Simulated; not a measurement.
# SrCd: one candidate structure, part 2 of 3

Aim: relax SrCd from this start, AuCd (B19) type (Pmma, No. 51), and see where it ends.

DFT PBE, scalar-relativistic, plane waves, PAW.

### 4 Full relaxation

input.yaml reads:

```yaml
crystal:
  lattice:
    - [5.9379400957, 0.0, 0.0]
    - [0.0, 3.7933597732, 0.0]
    - [0.0, 0.0, 5.9318124891]
  atoms:
    - { symbol: Sr, position: [0.75, 0.0, 0.7459275336] }
    - { symbol: Sr, position: [0.25, 0.0, 0.2540724664] }
    - { symbol: Cd, position: [0.75, 0.5, 0.2437366098] }
    - { symbol: Cd, position: [0.25, 0.5, 0.7562633902] }
basis:
  ecutwfc: 420
kpoints:
  mp_grid: { grid: [8, 12, 8] }
hamiltonian:
  xc: pbe
scf:
  occupations: { method: gaussian, width: 0.1 }
output:
  forces: true
  stress: true
  eigenvalues: true
relax:
  adjacent_minimum: "off"
  f_tol: 0.01
  max_steps: 80
  cell: { stress_tol: 0.05 }
```

Started as:

```
> dft run input.yaml --threads 1 --pin off --max-ram 2560MiB --backend cpu --events-out ev --progress --plain --runs-dir out
```

Standard output:

```text
Warning: RAYON_NUM_THREADS=1 ignored (pool sized by the plan → 1); use --threads N
Engine: dft, aarch64-unknown-linux-gnu
Pseudopotentials: kind: paw
Pseudopotential: Sr, paw, valence charge 10, recommended cutoff 420 eV (normal), Sr.paw
Pseudopotential: Cd, paw, valence charge 20, recommended cutoff 420 eV (normal), Cd.paw
Functional definition: PBE
  parameter kappa = 0.804
  parameter beta = 0.06672455060314922
  exchange = pbe_x(kappa = kappa, mu = beta*pi^2/3)
  correlation = pbe_c(beta = beta)
Crystal: 4 atoms, lattice volume = 133.613 Å³
Basis set: ecut = 420 eV, 2613 PW (Γ), exchange–correlation on 80×54×80 points (8 copies of the dense FFT grid, shifted against one another)
Bands: 36, of which v1, the nominal top of the filled ones, is band 30 counted from 1 (29 counted from 0)
Symmetry: 8 space group operations
Space group: Pmma (ITA 51), of the structure as read, at distance tolerance 5.1e-5 Å
k-points: 175 of 768
Non-local potential: Sr, projectors of the file, l = 0: 3, l = 1: 2, l = 2: 2
Non-local potential: Cd, projectors of the file, l = 0: 3, l = 1: 2, l = 2: 2, l = 3: 1
PAW form: soft (Blöchl's): semilocal exchange-correlation on the pseudo side does not see the compensation charge
PAW one-centre angular grid: Sr, 110 points (default); XC on 64 Gauss nodes
PAW one-centre angular grid: Cd, 590 points (default); XC on 64 Gauss nodes
Initial density: superposition of atomic densities (neutral atoms: chi_scale 0, normalization atom), corrected by the library's trained network
Initial wavefunctions: pseudopotential atomic-orbital guess
Functional: x = pbe(κ = 0.804, μ = 0.2195149727645171), c = pbe(β = 0.06672455060314922)
SCF iter   1: F=—  HF=-23598.630780 eV  |F-HF|=—  |Δ(HF+E_count)|=         —  Δρ=1.21e-3  dr2=5.31e-3  ethr=1.77e-3  ⟨swp⟩=8.7  Hψ=28597  notcnv=0
preconditioner: auto → Kerker (q_TF=auto, 2.387 Å⁻¹)  [metal: Δε(μ)=0.009 eV  Ē_g=11.957 eV  σ=0.100 eV  W_gap=0.05  n_scr=38 (ndim 8)  ℏωp=20.3 eV  f_vac=0.000  D(μ)=2.56/eV (n_scr^D=10)]
SCF iter   2: F=—  HF=-23598.634465 eV  |F-HF|=—  |Δ(HF+E_count)|=   3.69e-3  Δρ=8.29e-4  dr2=2.62e-3  ethr=8.85e-6  ⟨swp⟩=3.3  Hψ=14476  notcnv=0  defer=10
SCF iter   3: F=—  HF=-23598.633900 eV  |F-HF|=—  |Δ(HF+E_count)|=   5.66e-4  Δρ=4.42e-4  dr2=3.43e-4  ethr=4.37e-6  ⟨swp⟩=2.0  Hψ=7780  notcnv=0  defer=10
SCF iter   4: F=—  HF=-23598.633800 eV  |F-HF|=—  |Δ(HF+E_count)|=   9.96e-5  Δρ=1.23e-4  dr2=2.32e-5  ethr=5.71e-7  ⟨swp⟩=2.0  Hψ=9562  notcnv=0  defer=10
SCF iter   5: F=—  HF=-23598.633784 eV  |F-HF|=—  |Δ(HF+E_count)|=   1.61e-5  Δρ=5.79e-5  dr2=5.44e-6  ethr=3.87e-8  ⟨swp⟩=2.0  Hψ=6818  notcnv=0  defer=10
SCF iter   6: F=—  HF=-23598.633784 eV  |F-HF|=—  |Δ(HF+E_count)|=   2.37e-7  Δρ=1.22e-5  dr2=2.89e-7  ethr=9.06e-9  ⟨swp⟩=2.0  Hψ=9269  notcnv=0  defer=10
SCF iter   7: F=-23598.633784 eV  HF=-23598.633784 eV  |F-HF|=1.09e-8  |Δ(HF+E_count)|=   4.54e-8  Δρ=3.80e-6  dr2=2.40e-8  ethr=1.67e-10  ⟨swp⟩=9.5  Hψ=29422  notcnv=0
SCF 1 converged in 7 iterations: F = -23598.633784 eV  dr2 = 2.40e-8
relax step   1: F+E_penalty+E_count = -23598.63378360 eV  Δ(F+E_penalty+E_count) = +0.000e0 eV  max|allowed force component| = 1.392e-2 eV/Å  Δτ_max = 0.0000 Å  P = +0.238 GPa  Ω = 133.613 Å³  (7 SCF iters, dr2 threshold 1.00e-7 eV, accepted)
Crystal: 4 atoms, lattice volume = 134.288 Å³
Basis set: ecut = 420 eV, 2617 PW (Γ), exchange–correlation on 80×54×80 points (8 copies of the dense FFT grid, shifted against one another)
Initial density: handed on by an earlier stage of this run
Initial wavefunctions: those handed on with the density
iter 1 solved again at ethr=5.83e-6 eV; its pass at ethr=3.10e-3 eV (dr2=3.50e-3 eV) is discarded
SCF iter   1: F=—  HF=-23598.673328 eV  |F-HF|=—  |Δ(HF+E_count)|=         —  Δρ=1.15e-3  dr2=3.66e-3  ethr=5.83e-6  ⟨swp⟩=3.1  Hψ=38360  notcnv=0
preconditioner: auto → Kerker (q_TF=auto, 2.385 Å⁻¹)  [metal: Δε(μ)=0.005 eV  Ē_g=11.948 eV  σ=0.100 eV  W_gap=0.03  n_scr=30 (ndim 8)  ℏωp=20.3 eV  f_vac=0.000  D(μ)=2.57/eV (n_scr^D=10)]
SCF iter   2: F=—  HF=-23598.672813 eV  |F-HF|=—  |Δ(HF+E_count)|=   5.15e-4  Δρ=6.87e-4  dr2=1.37e-3  ethr=5.83e-6  ⟨swp⟩=1.1  Hψ=6313  notcnv=0
SCF iter   3: F=—  HF=-23598.672546 eV  |F-HF|=—  |Δ(HF+E_count)|=   2.67e-4  Δρ=1.23e-4  dr2=4.06e-5  ethr=2.28e-6  ⟨swp⟩=2.9  Hψ=9711  notcnv=0
SCF iter   4: F=—  HF=-23598.672507 eV  |F-HF|=—  |Δ(HF+E_count)|=   3.92e-5  Δρ=5.82e-5  dr2=5.85e-6  ethr=6.77e-8  ⟨swp⟩=2.0  Hψ=9050  notcnv=0
SCF iter   5: F=—  HF=-23598.672506 eV  |F-HF|=—  |Δ(HF+E_count)|=   1.02e-6  Δρ=2.09e-5  dr2=1.10e-6  ethr=9.76e-9  ⟨swp⟩=2.0  Hψ=11030  notcnv=0
SCF iter   6: F=-23598.672506 eV  HF=-23598.672506 eV  |F-HF|=3.19e-9  |Δ(HF+E_count)|=   1.03e-7  Δρ=5.09e-6  dr2=5.16e-8  ethr=6.67e-10  ⟨swp⟩=7.2  Hψ=27314  notcnv=0
SCF 2 converged in 6 iterations: F = -23598.672506 eV  dr2 = 5.16e-8
relax step   2: F+E_penalty+E_count = -23598.67250610 eV  Δ(F+E_penalty+E_count) = -3.872e-2 eV  max|allowed force component| = 1.409e-2 eV/Å  Δτ_max = 0.0096 Å  P = +0.108 GPa  Ω = 134.288 Å³  energy of the carried Pulay correction = -9.834e-5 eV  (6 SCF iters, dr2 threshold 4.00e-7 eV, accepted)
Crystal: 4 atoms, lattice volume = 134.679 Å³
Basis set: ecut = 420 eV, 2673 PW (Γ), exchange–correlation on 80×54×80 points (8 copies of the dense FFT grid, shifted against one another)
iter 1 solved again at ethr=9.37e-6 eV; its pass at ethr=3.10e-3 eV (dr2=5.62e-3 eV) is discarded
SCF iter   1: F=—  HF=-23598.687982 eV  |F-HF|=—  |Δ(HF+E_count)|=         —  Δρ=1.37e-3  dr2=5.85e-3  ethr=9.37e-6  ⟨swp⟩=2.7  Hψ=36100  notcnv=0
preconditioner: auto → Kerker (q_TF=auto, 2.384 Å⁻¹)  [metal: Δε(μ)=0.011 eV  Ē_g=11.940 eV  σ=0.100 eV  W_gap=0.06  n_scr=30 (ndim 8)  ℏωp=20.2 eV  f_vac=0.000  D(μ)=3.00/eV (n_scr^D=18)]
SCF iter   2: F=—  HF=-23598.687027 eV  |F-HF|=—  |Δ(HF+E_count)|=   9.55e-4  Δρ=7.77e-4  dr2=2.02e-3  ethr=9.37e-6  ⟨swp⟩=1.8  Hψ=7623  notcnv=0
SCF iter   3: F=—  HF=-23598.686548 eV  |F-HF|=—  |Δ(HF+E_count)|=   4.79e-4  Δρ=1.38e-4  dr2=7.90e-5  ethr=3.37e-6  ⟨swp⟩=2.5  Hψ=9400  notcnv=0
SCF iter   4: F=—  HF=-23598.686506 eV  |F-HF|=—  |Δ(HF+E_count)|=   4.17e-5  Δρ=5.03e-5  dr2=4.76e-6  ethr=1.32e-7  ⟨swp⟩=2.5  Hψ=10176  notcnv=0
SCF iter   5: F=—  HF=-23598.686506 eV  |F-HF|=—  |Δ(HF+E_count)|=   4.25e-7  Δρ=2.46e-5  dr2=9.33e-7  ethr=7.94e-9  ⟨swp⟩=2.0  Hψ=10284  notcnv=0
SCF iter   6: F=-23598.686506 eV  HF=-23598.686506 eV  |F-HF|=2.29e-8  |Δ(HF+E_count)|=   1.37e-7  Δρ=7.36e-6  dr2=9.07e-8  ethr=6.67e-10  ⟨swp⟩=7.2  Hψ=28551  notcnv=0
SCF 3 converged in 6 iterations: F = -23598.686506 eV  dr2 = 9.07e-8
relax step   3: F+E_penalty+E_count = -23598.68650569 eV  Δ(F+E_penalty+E_count) = -1.400e-2 eV  max|allowed force component| = 9.870e-3 eV/Å  Δτ_max = 0.0162 Å  P = +0.031 GPa  Ω = 134.679 Å³  energy of the carried Pulay correction = -1.550e-4 eV  (6 SCF iters, dr2 threshold 4.00e-7 eV, accepted)
Crystal: 4 atoms, lattice volume = 134.919 Å³
Basis set: ecut = 420 eV, 2681 PW (Γ), exchange–correlation on 80×54×80 points (8 copies of the dense FFT grid, shifted against one another)
iter 1 solved again at ethr=1.38e-6 eV; its pass at ethr=3.10e-3 eV (dr2=8.28e-4 eV) is discarded
SCF iter   1: F=—  HF=-23598.688100 eV  |F-HF|=—  |Δ(HF+E_count)|=         —  Δρ=5.65e-4  dr2=8.26e-4  ethr=1.38e-6  ⟨swp⟩=3.0  Hψ=35877  notcnv=0
preconditioner: auto → Kerker (q_TF=auto, 2.384 Å⁻¹)  [metal: Δε(μ)=0.007 eV  Ē_g=11.937 eV  σ=0.100 eV  W_gap=0.04  n_scr=30 (ndim 8)  ℏωp=20.2 eV  f_vac=0.000  D(μ)=3.20/eV (n_scr^D=18)]
SCF iter   2: F=—  HF=-23598.687942 eV  |F-HF|=—  |Δ(HF+E_count)|=   1.58e-4  Δρ=3.23e-4  dr2=2.90e-4  ethr=1.38e-6  ⟨swp⟩=1.0  Hψ=6301  notcnv=0
SCF iter   3: F=—  HF=-23598.687881 eV  |F-HF|=—  |Δ(HF+E_count)|=   6.16e-5  Δρ=6.22e-5  dr2=8.04e-6  ethr=4.83e-7  ⟨swp⟩=2.0  Hψ=8774  notcnv=0
SCF iter   4: F=—  HF=-23598.687864 eV  |F-HF|=—  |Δ(HF+E_count)|=   1.65e-5  Δρ=2.64e-5  dr2=1.12e-6  ethr=1.34e-8  ⟨swp⟩=2.0  Hψ=8796  notcnv=0
SCF iter   5: F=—  HF=-23598.687864 eV  |F-HF|=—  |Δ(HF+E_count)|=   2.16e-7  Δρ=9.85e-6  dr2=1.75e-7  ethr=1.87e-9  ⟨swp⟩=2.0  Hψ=11162  notcnv=0
SCF iter   6: F=-23598.687864 eV  HF=-23598.687864 eV  |F-HF|=8.87e-9  |Δ(HF+E_count)|=   2.78e-8  Δρ=2.99e-6  dr2=2.03e-8  ethr=2.25e-10  ⟨swp⟩=6.5  Hψ=25623  notcnv=0
SCF 4 converged in 6 iterations: F = -23598.687864 eV  dr2 = 2.03e-8
relax step   4: F+E_penalty+E_count = -23598.68786410 eV  Δ(F+E_penalty+E_count) = -1.358e-3 eV  max|allowed force component| = 8.601e-4 eV/Å  Δτ_max = 0.0094 Å  P = -0.012 GPa  Ω = 134.919 Å³  energy of the carried Pulay correction = -1.897e-4 eV  (6 SCF iters, dr2 threshold 1.35e-7 eV, accepted)
Crystal: 4 atoms, lattice volume = 134.859 Å³
iter 1 solved again at ethr=8.79e-7 eV; its pass at ethr=3.10e-3 eV (dr2=5.27e-4 eV) is discarded
SCF iter   1: F=—  HF=-23598.688172 eV  |F-HF|=—  |Δ(HF+E_count)|=         —  Δρ=2.80e-4  dr2=2.43e-4  ethr=8.79e-7  ⟨swp⟩=3.0  Hψ=34064  notcnv=0
preconditioner: auto → Kerker (q_TF=auto, 2.384 Å⁻¹)  [metal: Δε(μ)=0.000 eV  Ē_g=11.932 eV  σ=0.100 eV  W_gap=0.00  n_scr=30 (ndim 8)  ℏωp=20.2 eV  f_vac=0.000  D(μ)=3.27/eV (n_scr^D=18)]
SCF iter   2: F=—  HF=-23598.688135 eV  |F-HF|=—  |Δ(HF+E_count)|=   3.75e-5  Δρ=1.61e-4  dr2=8.66e-5  ethr=4.05e-7  ⟨swp⟩=1.0  Hψ=6304  notcnv=0
SCF iter   3: F=—  HF=-23598.688092 eV  |F-HF|=—  |Δ(HF+E_count)|=   4.23e-5  Δρ=2.79e-5  dr2=2.55e-6  ethr=1.44e-7  ⟨swp⟩=2.0  Hψ=8705  notcnv=0
SCF iter   4: F=—  HF=-23598.688098 eV  |F-HF|=—  |Δ(HF+E_count)|=   5.80e-6  Δρ=1.26e-5  dr2=2.50e-7  ethr=4.26e-9  ⟨swp⟩=2.3  Hψ=9733  notcnv=0
SCF iter   5: F=—  HF=-23598.688098 eV  |F-HF|=—  |Δ(HF+E_count)|=   4.28e-8  Δρ=5.06e-6  dr2=3.98e-8  ethr=4.17e-10  ⟨swp⟩=2.0  Hψ=11077  notcnv=0
SCF iter   6: F=-23598.688098 eV  HF=-23598.688098 eV  |F-HF|=4.66e-10  |Δ(HF+E_count)|=   2.84e-9  Δρ=1.26e-6  dr2=2.22e-9  ethr=1.38e-11  ⟨swp⟩=5.8  Hψ=24985  notcnv=0
SCF 5 converged in 6 iterations: F = -23598.688098 eV  dr2 = 2.22e-9
relax step   5: F+E_penalty+E_count = -23598.68809821 eV  Δ(F+E_penalty+E_count) = -2.341e-4 eV  max|allowed force component| = 1.485e-3 eV/Å  Δτ_max = 0.0037 Å  P = -0.001 GPa  Ω = 134.859 Å³  energy of the carried Pulay correction = -1.810e-4 eV  (6 SCF iters, dr2 threshold 8.28e-9 eV, accepted)
Initial wavefunctions: pseudopotential atomic-orbital guess (no wavefunctions were taken with the density)
iter 1 solved again at ethr=8.50e-8 eV; its pass at ethr=3.10e-3 eV (dr2=5.10e-5 eV) is discarded
SCF iter   1: F=—  HF=-23598.688198 eV  |F-HF|=—  |Δ(HF+E_count)|=         —  Δρ=7.36e-5  dr2=1.14e-6  ethr=8.50e-8  ⟨swp⟩=4.5  Hψ=50097  notcnv=0
preconditioner: auto → Kerker (q_TF=auto, 2.384 Å⁻¹)  [metal: Δε(μ)=0.002 eV  Ē_g=11.933 eV  σ=0.100 eV  W_gap=0.01  n_scr=30 (ndim 8)  ℏωp=20.2 eV  f_vac=0.000  D(μ)=3.27/eV (n_scr^D=18)]
SCF iter   2: F=—  HF=-23598.688187 eV  |F-HF|=—  |Δ(HF+E_count)|=   1.07e-5  Δρ=3.86e-5  dr2=3.08e-7  ethr=1.90e-9  ⟨swp⟩=2.4  Hψ=10648  notcnv=0
SCF iter   3: F=—  HF=-23598.688188 eV  |F-HF|=—  |Δ(HF+E_count)|=   7.48e-7  Δρ=1.52e-6  dr2=1.42e-9  ethr=5.13e-10  ⟨swp⟩=2.0  Hψ=11227  notcnv=0
SCF iter   4: F=—  HF=-23598.688188 eV  |F-HF|=—  |Δ(HF+E_count)|=  6.08e-10  Δρ=4.67e-7  dr2=1.76e-10  ethr=2.37e-12  ⟨swp⟩=2.0  Hψ=11478  notcnv=0
SCF iter   5: F=—  HF=-23598.688188 eV  |F-HF|=—  |Δ(HF+E_count)|=  2.58e-10  Δρ=1.22e-7  dr2=4.03e-11  ethr=1.00e-12  ⟨swp⟩=6.6  Hψ=26568  notcnv=0
SCF iter   6: F=-23598.688188 eV  HF=-23598.688188 eV  |F-HF|=0.00e0  |Δ(HF+E_count)|=    0.00e0  Δρ=3.46e-8  dr2=5.25e-12  ethr=1.00e-12  ⟨swp⟩=4.2  Hψ=20954  notcnv=0
SCF 6 converged in 6 iterations: F = -23598.688188 eV  dr2 = 5.25e-12
relax step   6: F+E_penalty+E_count = -23598.68818788 eV  Δ(F+E_penalty+E_count) = -8.967e-5 eV  max|allowed force component| = 1.510e-3 eV/Å  Δτ_max = 0.0000 Å  P = -0.002 GPa  Ω = 134.859 Å³  stress off target by 1.82e-2 GPa  SCF on the basis re-selected at this cell (its energy is not comparable with the rows above)  (6 SCF iters)
basis re-selected at this cell: Δ(F+E_penalty+E_count) = -8.967e-5 eV, ΔP = -0.001 GPa vs the last step (what re-selecting the basis moved, of the pressure what is left beyond the Pulay correction that the steps carried, after the strain that the cell walked since its last selection, with what the two solves' SCF thresholds leave and, on support functions, any second-order correction that the steps lacked; it is no measure of the basis error at this ecutwfc). This SCF's stress stands 1.82e-2 GPa from its target on what of the cell is left free (relax.cell.stress_tol is 5.00e-2 GPa) and its largest allowed force component is 1.51e-3 eV/Å (relax.f_tol is 1.00e-2 eV/Å): within both
SCF converged after 6 iterations
Free energy (F): -23598.688188 eV
Harris-Foulkes:  -23598.688188 eV  (|F-HF|=0.00e0)
Internal energy: -23598.671837 eV  (E = F + TS)
E sigma→0 (E₀):  -23598.680013 eV
Entropy (-TS):   -0.016351 eV (-4.088 meV/atom)
Fermi energy:    8.686189 eV
--- Per-component energies (eV) ---
  E_band       = -1200.121405
  E_kinetic    = 1497.012336
  E_local      = -9073.285646  (includes V_loc(G=0)·N_el)
  E_nonlocal   = 466.802827
  E_hartree    = 3915.856574
  E_xc         = -699.103524
  E_vxc        = -765.937048  (∫ρ·V_xc dr)
  E_paw        = -13552.274144  (= ΣΔE_a)
  E_vpaw       = -1156.427014  (= ΣTr[D̂ρ^β])
  E_aug_tail   = 0.000024  (compensation charges beyond the density's cutoff)
  E_ewald      = -6153.680284
  E_smearing   = -0.016351  (= −TS)
  E_closure    = -0.000000  (closes the sum)
  Σ components = -23598.688188   (vs F -23598.688188, Δ=0.00e0)
--- Forces (eV/Å), atoms counted from 1 ---
  atom   1  Sr    -0.00000000     0.00000000    -0.00151013
  atom   2  Sr     0.00000000    -0.00000000     0.00151013
  atom   3  Cd    -0.00000000     0.00000000    -0.00046377
  atom   4  Cd     0.00000000    -0.00000000     0.00046377
  max |Σ_I F_I| component: 5.42e-20 eV/Å
--- Stress (GPa, compression-positive) ---
       -0.013907       0.000000       0.000000
        0.000000       0.018202      -0.000000
        0.000000      -0.000000      -0.011632
  P = ⅓ Tr σ = -0.0024 GPa (-0.024 kbar)
--- Band table (eV; the first three rows and the last of 175) ---
  k-point 0: bands = ["-93.9759", "-93.9759", "-55.0179", "-55.0178", "-55.0175", "-55.0175", "-55.0173", "-55.0172", "-27.2074", "-27.1897", "-9.3083", "-9.3083", "-9.1545", "-9.1545", "-9.1475", "-9.1158", "0.0727", "0.0752", "0.0810", "0.1480", "0.1551", "0.1552", "0.2032", "0.2079", "0.2079", "0.3177", "3.0212", "5.5796", "8.6034", "8.6038", "9.6855", "10.0139", "10.0255", "12.4385", "12.4386", "12.4840"]
  k-point 1: bands = ["-93.9759", "-93.9759", "-55.0179", "-55.0178", "-55.0175", "-55.0175", "-55.0173", "-55.0172", "-27.2068", "-27.1904", "-9.3038", "-9.3025", "-9.1619", "-9.1605", "-9.1464", "-9.1172", "0.0792", "0.0800", "0.0899", "0.1465", "0.1572", "0.1596", "0.2009", "0.2060", "0.2083", "0.3085", "3.1070", "5.5127", "8.3349", "8.6419", "9.9231", "9.9983", "10.0439", "11.9191", "12.3203", "12.3895"]
  k-point 2: bands = ["-93.9759", "-93.9759", "-55.0179", "-55.0178", "-55.0175", "-55.0175", "-55.0173", "-55.0173", "-27.2048", "-27.1923", "-9.2907", "-9.2862", "-9.1822", "-9.1774", "-9.1434", "-9.1210", "0.0899", "0.0998", "0.1151", "0.1416", "0.1630", "0.1712", "0.1931", "0.2003", "0.2086", "0.2824", "3.3589", "5.2614", "8.1021", "8.7545", "9.7008", "9.8138", "10.5591", "11.2352", "12.0118", "12.0148"]
  k-point 174: bands = ["-93.9759", "-93.9759", "-55.0182", "-55.0182", "-55.0175", "-55.0175", "-55.0172", "-55.0172", "-27.1882", "-27.1882", "-9.3225", "-9.3225", "-9.3052", "-9.3052", "-9.1199", "-9.1199", "0.0705", "0.0705", "0.1477", "0.1477", "0.1499", "0.1499", "0.1566", "0.1566", "0.3226", "0.3226", "5.6420", "5.6420", "8.6235", "8.6235", "8.6626", "8.6626", "9.7525", "9.7525", "12.3617", "12.3617"]
--- Relaxed structure (5 steps of the walk, 5 accepted, 1 SCFs on fresh bases) ---
  F+E_penalty+E_count = -23598.68818788 eV   max|allowed force component| = 1.510e-3 eV/Å   (the final SCF, on the basis selected at the relaxed cell)
  cell:  # Å, volume = 134.8592 Å³
    - [5.781161158816217, 1.1184859897236762e-33, -5.480593362907243e-33]
    - [7.1452720841324235e-34, 4.035308242688619, 1.0003380917785393e-33]
    - [-5.921870342508038e-33, 1.5642644887143817e-33, 5.780811402124491]
  atoms:
    - { symbol: Sr, position: [0.7500000000000001, 9.916227691368601e-38, 0.7502113450496692] }
    - { symbol: Sr, position: [0.25, 4.958113845682162e-37, 0.24978865495033065] }
    - { symbol: Cd, position: [0.7500000000000001, 0.5, 0.2503107618104036] }
    - { symbol: Cd, position: [0.25, 0.5, 0.7496892381895962] }
```

It took 4.5 min on 1 thread of Arm Neoverse V1, shared host; peak memory 0.79 GiB.

The steps of the relaxation:

| step | E - E(step 1) (eV/cell) | largest force component (eV/Å) | pressure (GPa) | volume (Å³) |
| --- | --- | --- | --- | --- |
| 1 | 0.0000 | 0.0139 | 0.24 | 133.61 |
| 2 | -0.0387 | 0.0141 | 0.11 | 134.29 |
| 3 | -0.0527 | 0.0099 | 0.03 | 134.68 |
| 4 | -0.0541 | 0.0009 | -0.01 | 134.92 |
| 5 | -0.0543 | 0.0015 | 0.00 | 134.86 |
| 6 | -0.0544 | 0.0015 | 0.00 | 134.86 |

Step 1 is the start. Step 6 repeats the geometry before it on a plane-wave basis chosen anew for that cell, so its energy need not be comparable with the rows above.

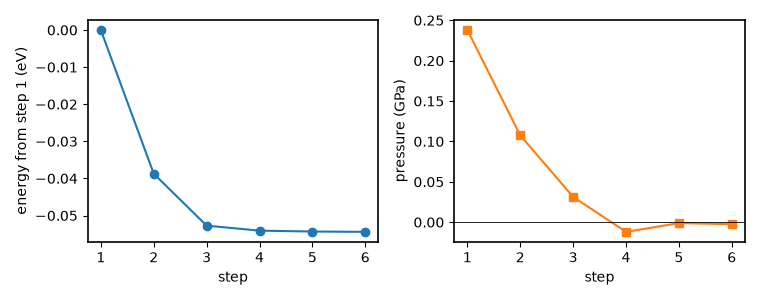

Energy and pressure along the relaxation.

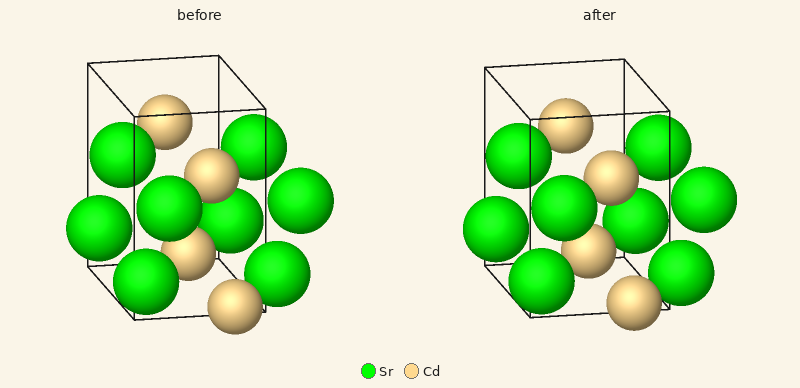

The structure before (left) and after (right) the relaxation, drawn at the same scale.

|  | before | after | change |
| --- | --- | --- | --- |
| a (Å) | 5.938 | 5.781 | -2.6 % |
| b (Å) | 3.793 | 4.035 | +6.4 % |
| c (Å) | 5.932 | 5.781 | -2.5 % |
| volume (Å³/atom) | 33.40 | 33.71 | +0.9 % |
| shortest distance (Å) | 3.510 | 3.524 | +0.4 % |
| space group (0.01 Å) | Pmma | P4/mmm | changed |

Forces and stress were held to the start's 8 operations: a distortion of lower symmetry was not tested.

(Part 2 of 3 ends here.)
